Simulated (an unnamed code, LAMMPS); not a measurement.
# Amorphous Cd13Zn17Se30 (60 atoms) in motion, part 3 of 3

How do the atoms of amorphous Cd13Zn17Se30 (60 atoms) move, and what local order do they keep?

unnamed code; Kohn-Sham DFT, PBE, PAW (set soft_2, large core), plane waves.

The cell: 13 Cd, 17 Zn and 30 Se. The quench rate of 5 K/ps is many orders above laboratory rates. The network of bonds at the start is that of the classical potential that made the cell. The Brillouin zone is sampled at Γ only, in a cell whose shortest periodic width is 12 Å.

So far. Step 3 (Dynamics at 400 K): Over the second half of 160 fs the temperature averages 454 K, falling from about 468 to 435 K (means over the first and last quarter of that half). The conserved energy stays within 0.0079 meV/atom, peak to peak. From first frame to last Zn has the largest mean square displacement, 0.24 Å² at the end; the farthest move is 0.93 Å. The count of bonds goes from 110 in the first frame to 113 in the last, by one set of cutoffs: 0 pairs passed out of them and 3 came within.

## (5) Single point at the last frame

The last frame is solved once more, with the analyses that the dynamics left out.

input.yaml

```yaml
crystal:
  lattice:
    - [11.7405, 0.0, 0.0]
    - [0.0, 11.7405, 0.0]
    - [0.0, 0.0, 11.7405]
  atoms:
    - { symbol: Cd, position: [0.6198, 0.23475, 0.56222] }
    - { symbol: Cd, position: [0.70843, 0.90665, 0.37798] }
    - { symbol: Cd, position: [0.87793, 0.11593, 0.06197] }
    - { symbol: Cd, position: [0.79031, 0.81184, 0.94523] }
    - { symbol: Cd, position: [0.4745, 0.27921, 0.35487] }
    - { symbol: Cd, position: [0.92068, 0.60844, 0.28612] }
    - { symbol: Cd, position: [0.18645, 0.79542, 0.54242] }
    - { symbol: Cd, position: [0.51186, 0.91575, 0.68981] }
    - { symbol: Cd, position: [0.02224, 0.90252, 0.28527] }
    - { symbol: Cd, position: [0.17171, 0.09994, 0.5041] }
    - { symbol: Cd, position: [0.56402, 0.13531, 0.99268] }
    - { symbol: Cd, position: [0.17583, 0.46407, 0.43291] }
    - { symbol: Cd, position: [0.909, 0.23858, 0.37461] }
    - { symbol: Zn, position: [0.19617, 0.53241, 0.86255] }
    - { symbol: Zn, position: [0.67265, 0.3995, 0.14729] }
    - { symbol: Zn, position: [0.31209, 0.31087, 0.75056] }
    - { symbol: Zn, position: [0.28846, 0.0476, 0.9462] }
    - { symbol: Zn, position: [0.17819, 0.72786, 0.15271] }
    - { symbol: Zn, position: [0.4008, 0.46951, 0.04413] }
    - { symbol: Zn, position: [0.43033, 0.62389, 0.71879] }
    - { symbol: Zn, position: [0.36509, 0.97834, 0.22303] }
    - { symbol: Zn, position: [0.46954, 0.66508, 0.32509] }
    - { symbol: Zn, position: [0.99085, 0.34813, 0.64927] }
    - { symbol: Zn, position: [0.90209, 0.98801, 0.63821] }
    - { symbol: Zn, position: [0.88633, 0.6644, 0.6094] }
    - { symbol: Zn, position: [0.65719, 0.4874, 0.53079] }
    - { symbol: Zn, position: [0.12332, 0.85379, 0.86207] }
    - { symbol: Zn, position: [0.50208, 0.78975, 0.00679] }
    - { symbol: Zn, position: [0.67933, 0.43958, 0.8222] }
    - { symbol: Zn, position: [0.16523, 0.25575, 0.16283] }
    - { symbol: Se, position: [0.46601, 0.56743, 0.53087] }
    - { symbol: Se, position: [0.69113, 0.35448, 0.35432] }
    - { symbol: Se, position: [0.05744, 0.53175, 0.60884] }
    - { symbol: Se, position: [0.9508, 0.96244, 0.84234] }
    - { symbol: Se, position: [0.32364, 0.29286, 0.53061] }
    - { symbol: Se, position: [0.18667, 0.07332, 0.28343] }
    - { symbol: Se, position: [0.80719, 0.62227, 0.81154] }
    - { symbol: Se, position: [0.25152, 0.66621, 0.34417] }
    - { symbol: Se, position: [0.45868, 0.43068, 0.83569] }
    - { symbol: Se, position: [0.96414, 0.83895, 0.50863] }
    - { symbol: Se, position: [0.84684, 0.04684, 0.27096] }
    - { symbol: Se, position: [0.54548, 0.59255, 0.13191] }
    - { symbol: Se, position: [0.74059, 0.29603, 0.98424] }
    - { symbol: Se, position: [0.03298, 0.38787, 0.26663] }
    - { symbol: Se, position: [0.10164, 0.16185, 0.99372] }
    - { symbol: Se, position: [0.76771, 0.37418, 0.6544] }
    - { symbol: Se, position: [0.54937, 0.7433, 0.82047] }
    - { symbol: Se, position: [0.11818, 0.33145, 0.82427] }
    - { symbol: Se, position: [0.22717, 0.70388, 0.75671] }
    - { symbol: Se, position: [0.42597, 0.11792, 0.81423] }
    - { symbol: Se, position: [0.38499, 0.25126, 0.14753] }
    - { symbol: Se, position: [0.75454, 0.66147, 0.4339] }
    - { symbol: Se, position: [0.96866, 0.76637, 0.12001] }
    - { symbol: Se, position: [0.31081, 0.95413, 0.60178] }
    - { symbol: Se, position: [0.64078, 0.94115, 0.07103] }
    - { symbol: Se, position: [0.20885, 0.53732, 0.06236] }
    - { symbol: Se, position: [0.30619, 0.86489, 0.04004] }
    - { symbol: Se, position: [0.69336, 0.00305, 0.60518] }
    - { symbol: Se, position: [0.48812, 0.8657, 0.35568] }
    - { symbol: Se, position: [0.98063, 0.16372, 0.56396] }
kpoints:
  mp_grid: { grid: [1, 1, 1] }
hamiltonian:
  xc: pbe
  pseudopotentials: { kind: paw, core: large }
scf:
  occupations: { method: gaussian, width: 0.05 }
output:
  forces: true
  stress: true
  populations: true
  dos:
    method: { smearing: { sigma: 0.1 } }
    de: 0.1
    projected: { site_lists: { Cd: [Cd], Se: [Se], Zn: [Zn] } }
  eigenvalues: true
  write_density: true
  write_potential: true
  volumetric_format: npy
```

On the command line:

```bash
$ dft run input.yaml --threads 4 --pin off --max-ram 8192MiB --backend cpu --events-out ev --progress --plain --runs-dir out
```

Numbers of over 12 decimals in the logs are rounded to 6 here.

Log:

```text
[...]
Crystal: 60 atoms, lattice volume = 1618.303 Å³
Basis set: ecut = 420 eV, 31463 PW (Γ), exchange–correlation on 160×160×160 points (8 copies of the dense FFT grid, shifted against one another)
Bands: 387, of which v1, the nominal top of the filled ones, is band 322 counted from 1 (321 counted from 0)
Symmetry: 1 space group operations
[...]
k-points: 1
[...]
SCF iter   1: F=—  HF=-241105.895286 eV  |F-HF|=—  |Δ(HF+E_count)|=         —  Δρ=3.03e-2  dr2=2.08e1  ethr=3.10e-3  ⟨swp⟩=8.0  Hψ=1604  notcnv=0  defer=42
[...]
SCF iter  17: F=-241101.080227 eV  HF=-241101.080227 eV  |F-HF|=7.88e-8  |Δ(HF+E_count)|=   1.19e-8  Δρ=1.56e-6  dr2=9.45e-8  ethr=1.55e-11  ⟨swp⟩=21.0  Hψ=3784  notcnv=0
SCF 1 converged in 17 iterations: F = -241101.080227 eV  dr2 = 9.45e-8
[...]
SCF converged after 17 iterations
Free energy (F): -241101.080227 eV
[...]
Internal energy: -241101.068991 eV  (E = F + TS)
E sigma→0 (E₀):  -241101.074609 eV
Entropy (-TS):   -0.011236 eV (-0.187 meV/atom)
Fermi energy:    5.746590 eV
[...]
--- Forces (eV/Å), atoms counted from 1 ---
  atom   1  Cd    -0.00841888    -1.23487764     0.21978536
  atom   2  Cd    -0.51697855    -0.22499662     0.43894184
  atom   3  Cd    -0.05630476     0.03118242    -0.54215581
  atom   4  Cd     0.07679544     0.05066905    -0.43055909
  atom   5  Cd    -0.41554048    -0.04497845    -0.15800577
  atom   6  Cd    -0.15687931    -0.02909007    -0.11499158
  atom   7  Cd    -0.27919270    -0.84450361    -0.63385331
  atom   8  Cd    -0.26292727     0.13940885     0.21388057
  atom   9  Cd     0.17850838     0.50105160     0.26130279
  atom  10  Cd     1.68848028     0.18555114     0.09396908
  atom  11  Cd    -0.00448317     0.36974219    -0.16690129
  atom  12  Cd     0.44860403    -0.19978426    -0.17994937
  atom  13  Cd    -0.50924817     0.20882602    -0.65323871
  atom  14  Zn    -0.36191794    -0.06008031     0.09475202
[...]
atom  59  Se    -0.03565867     0.81355801    -0.20218936
  atom  60  Se    -0.52790762     0.51211466     0.70991323
  max |Σ_I F_I| component: 6.68e-5 eV/Å
--- Stress (GPa, compression-positive) ---
       -0.011822       1.516844       0.472934
        1.516844       0.339662       0.931227
        0.472934       0.931227       0.318506
  P = ⅓ Tr σ = 0.2154 GPa (2.154 kbar)
--- Band table (eV) ---
[...]
--- Löwdin populations: 60 sites ---
  site symbol       q [e]
     0     Cd     19.0185
     1     Cd     18.8168
     2     Cd     18.8620
[...]
59     Se      6.9981
  spilling = 0.009296 (of n_electrons = 644.000000)
```

The job ended after 27 s (4 threads of Intel Xeon Platinum 8375C at 2.90GHz (Ice Lake), shared host; peak memory 2.1 GiB; 99 s of CPU time).

The run gave:

- free energy: -241101.0802 eV
- free energy per atom: -4018.3513 eV/atom
- SCF cycles: 17
- pressure: 0.2154 GPa
- r.m.s. force component: 0.3852 eV/Å
- longest force: 1.701 eV/Å
- Fermi energy: 5.747 eV
- levels partly filled by over 2 per cent: 2
- spilling of the projection: 0.009296

Neighbours are counted within 3.02 Å (Se-Zn), 3.38 Å (Se-Cd), the cutoffs taken from the dynamics.

Length of the force by element and coordination:

```csv
element,coordination,atoms,mean length of the force (eV/Å),spread,least,most
Cd,all,13,0.703,0.405,0.197,1.70
Cd,3,3,0.633,0.451,0.197,1.25
Cd,4,9,0.755,0.397,0.366,1.70
Cd,5,1,0.440,0,0.440,0.440
Se,all,30,0.561,0.247,0.116,1.08
Se,3,9,0.501,0.282,0.116,1.02
Se,4,19,0.597,0.235,0.151,1.08
Se,5,2,0.493,0.0092,0.484,0.502
Zn,all,17,0.577,0.266,0.232,1.39
Zn,3,5,0.472,0.0828,0.379,0.597
Zn,4,12,0.621,0.301,0.232,1.39
```

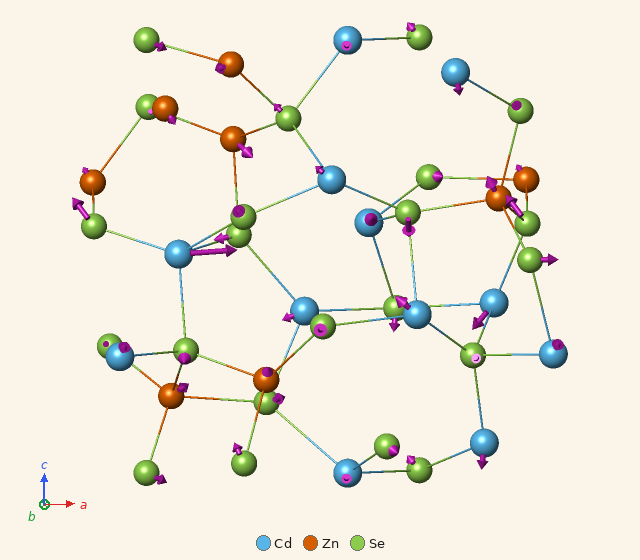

Forces as arrows; the longest in the cell is 1.70 eV/Å. Drawn is a slice 7 Å thick, seen along the normal of the ac plane. Bonds to atoms that aren't drawn are left out.

Löwdin charges by element and coordination (they lack the spilled electrons, 0.100 e an atom on average):

```csv
element,coordination,atoms,mean charge (e),spread,least,most
Cd,all,13,1.15,0.0675,0.982,1.23
Cd,3,3,1.04,0.044,0.982,1.08
Cd,4,9,1.18,0.0305,1.14,1.23
Cd,5,1,1.13,0,1.13,1.13
Se,all,30,-0.968,0.0869,-1.05,-0.661
Se,3,9,-0.903,0.132,-1.03,-0.661
Se,4,19,-0.994,0.0289,-1.05,-0.953
Se,5,2,-1.01,0.016,-1.02,-0.993
Zn,all,17,1.18,0.0468,1.07,1.24
Zn,3,5,1.12,0.0334,1.07,1.17
Zn,4,12,1.21,0.017,1.19,1.24
```

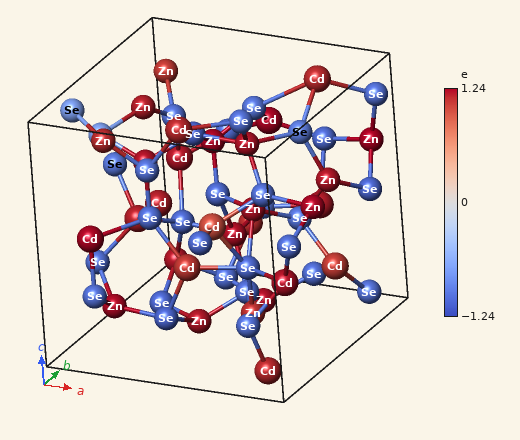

Atoms coloured by Löwdin charge. Bonds to atoms that aren't drawn are left out. Some periodic images of atoms are drawn too.

Density of states as counts of states in windows of 1 eV (from the Fermi level), total and the larger projections:

```csv
from (eV),to (eV),total,Se p,Zn d,Cd d,Zn s
-10,-9,0.5,0.0,0.0,0.5,0.0
-9,-8,120.0,2.7,0.6,115.4,0.2
-8,-7,53.0,1.9,41.2,9.2,0.2
-7,-6,126.5,3.4,121.1,0.6,0.4
-6,-5,10.1,5.7,0.8,0.2,2.4
-5,-4,31.0,19.0,1.5,0.5,4.7
-4,-3,28.5,21.1,0.8,0.4,1.7
-3,-2,40.8,36.0,1.0,0.5,0.5
-2,-1,48.0,42.9,1.1,0.7,0.5
-1,0,21.7,18.4,0.4,0.2,0.6
0,1,4.3,2.5,0.0,0.0,0.2
1,2,15.6,4.5,0.1,0.0,3.2
2,3,27.4,6.8,0.1,0.0,5.5
3,4,27.5,4.7,0.0,0.0,4.2
4,5,32.3,2.7,0.0,0.0,2.2
```

Between -26 and -10 eV lie 60 more states.

The stored curve holds about 540 of the 644 electrons; the rest, give or take the few that broadening carries across the Fermi level, lie in deeper levels below its range.

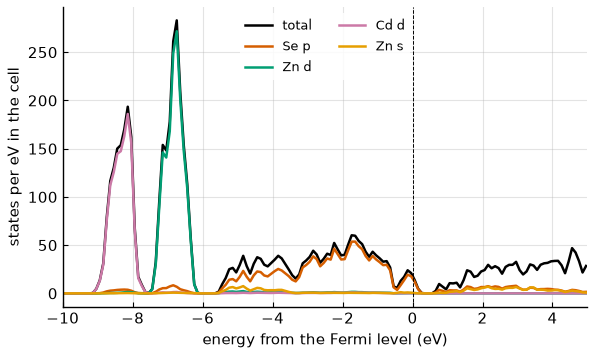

Total and projected density of states, with the broadening of the input.

The levels nearest the highest filled one (over half full), pooled over k-points and spins:

```csv
level less the highest filled one (eV),occupation
-0.600,2
-0.592,2
-0.286,2
-0.145,2
-0.0569,2.00
0,1.93
0.127,0.072
0.852,0
1.14,0
1.32,0
1.57,0
1.62,0
```

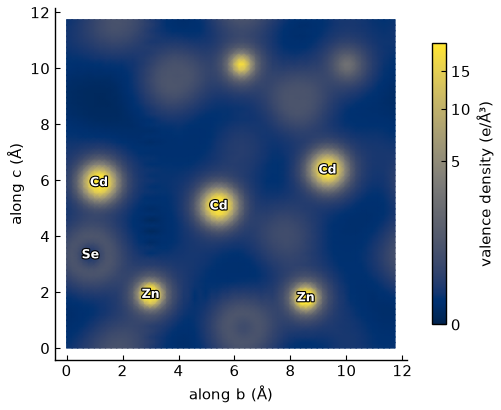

Valence density in the bc plane at fractional x = 0.172, with atoms of Cd and Zn and Se within 0.2 Å of it. It is the smooth field of the valence electrons, not physical close to the nuclei. The colour scale is stretched toward low values.

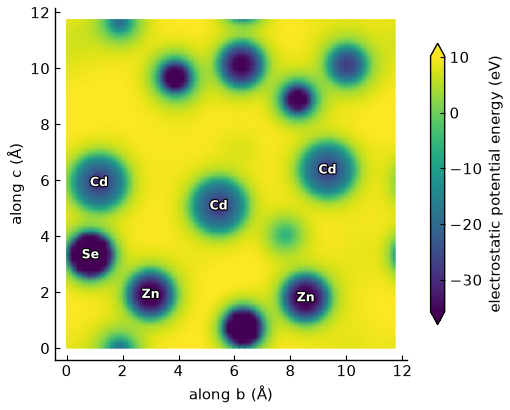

Electrostatic potential energy in the bc plane at fractional x = 0.172, with atoms of Cd and Zn and Se within 0.2 Å of it. With pseudopotentials it is smooth inside the atoms' cores, unlike the true potential.

Mean Löwdin charges: Cd +1.15, Se -0.97, Zn +1.18 e (they miss 0.93 % of the electrons, so they add up to more than the cell's charge). Within 0.4 eV of the Fermi level the largest share is Se p (84 % of the projected weight).

Local excerpt of 8 atoms (numbers count through the whole input) about Se32, which has 5 bonded neighbours where the commonest count for Se is 4; x, y, z are measured from there.

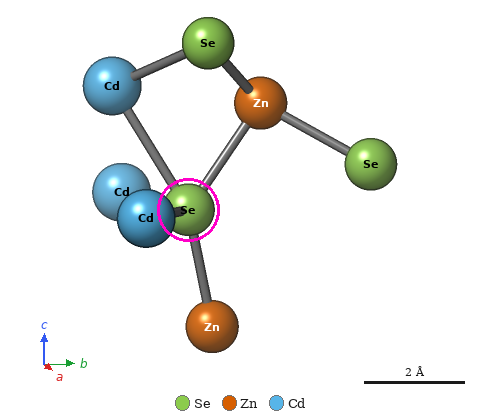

The atoms of the table, within 3.8 Å (arrows a, b, c point along x, y, z); some may hide others; the central atom is ringed.

```csv
atom,x,y,z,distance (Å),bonds,Löwdin charge (e),Fx,Fy,Fz (eV/Å)
Se32,0.00,0.00,0.00,0.00,5,-1.02,-0.06,-0.14,-0.48
Zn15,-0.22,0.53,-2.43,2.50,3,1.11,-0.31,0.49,0.14
Zn26,-0.40,1.56,2.07,2.62,4,1.20,-0.32,1.13,-0.74
Cd5,-2.54,-0.88,0.01,2.69,3,1.08,-0.42,-0.04,-0.16
Cd13,2.56,-1.36,0.24,2.91,4,1.20,-0.51,0.21,-0.65
Cd1,-0.84,-1.41,2.44,2.94,3,0.98,-0.01,-1.23,0.22
Se46,0.90,0.23,3.52,3.64,4,-0.99,0.27,-0.46,0.05
Se52,0.74,3.60,0.93,3.80,4,-0.96,0.25,-0.36,-0.18
```

The column of bonds counts only the pairs Se-Zn within 3.02 Å, Se-Cd within 3.38 Å; other neighbours, such as metal atoms beside each other in a compound, aren't counted, and periodic images can show an atom twice.

## (6) What came out

| Property | Result |
| --- | --- |
| mean temperature, second half | 453.9 K |
| temperature swing, second half | 12.86 K |
| slope of the conserved energy against time, by least squares | -0.0431 meV/atom/ps |
| free energy per atom | -4018.3513 eV/atom |
| pressure | 0.2154 GPa |
| r.m.s. force component | 0.3852 eV/Å |
| wall time of the 2 DFT runs | 16 min |

**Reading.** Over the second half of 160 fs the temperature averages 454 K, falling from about 468 to 435 K (means over the first and last quarter of that half). The conserved energy stays within 0.0079 meV/atom, peak to peak. The count of bonds goes from 110 in the first frame to 113 in the last, by one set of cutoffs: 0 pairs passed out of them and 3 came within. The run spans 0.16 ps, too short for its means to be equilibrium values. With the cutoffs above, 69 % of Cd atoms have 4, 63 % of Se atoms have 4 and 71 % of Zn atoms have 4 bonded neighbours. 2 levels are partly filled by over 2 % (at Γ alone), and the list of levels jumps by 0.72 eV between +0.13 and +0.85 eV: the Fermi level sits among few, sparse states, as at a band edge, among defect levels or in a metal whose levels bunch into shells on a coarse mesh.

What to keep in mind: The starting topology of bonds comes from the classical model; in DFT 0 of its 110 bonded pairs passed out of the cutoffs and 3 came within them. The pressure of a single frame lacks the kinetic term, about 0.23 GPa here.

[Logs are printed without paths, hosts, clocks, repeated set-up lines and the standing remarks that a program may print on its own settings, such as how far it seeks lower states.]

[Hosts, paths, dates, database ids (printed as entryN), source tags and the programs' standing remarks are cut or masked in the printed files.]
